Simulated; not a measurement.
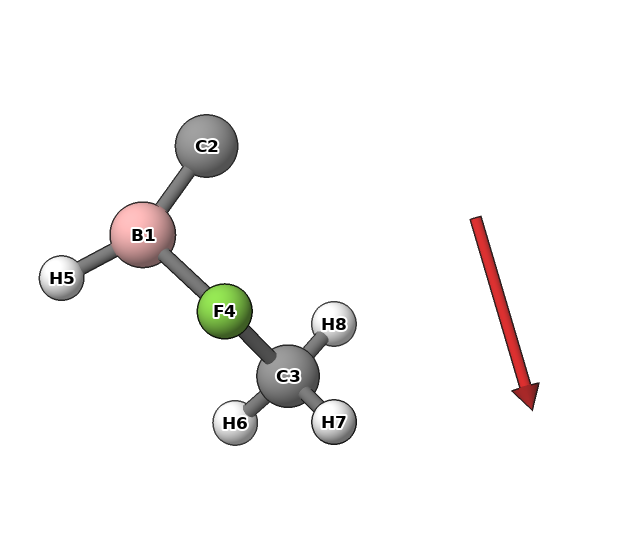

The arrow beside the molecule shows the direction of the dipole moment, from the negative to the positive end (its length means nothing). Computed geometry: PBE-D4/def2-SVP optimisation. No frequency run is at hand to confirm it as a minimum. Level of theory: RKS PBE-D4/def2-SVP.

> Estimate the dipole moment.

5.82 D; it points from the side of C2 to the side of H7 (the outermost atoms at the two ends).

Time and hardware: the run behind this (8 atoms in its input) took 45 s (wall time) on 2 threads of Arm Neoverse V1. The host was shared with other jobs. The program was a development build.
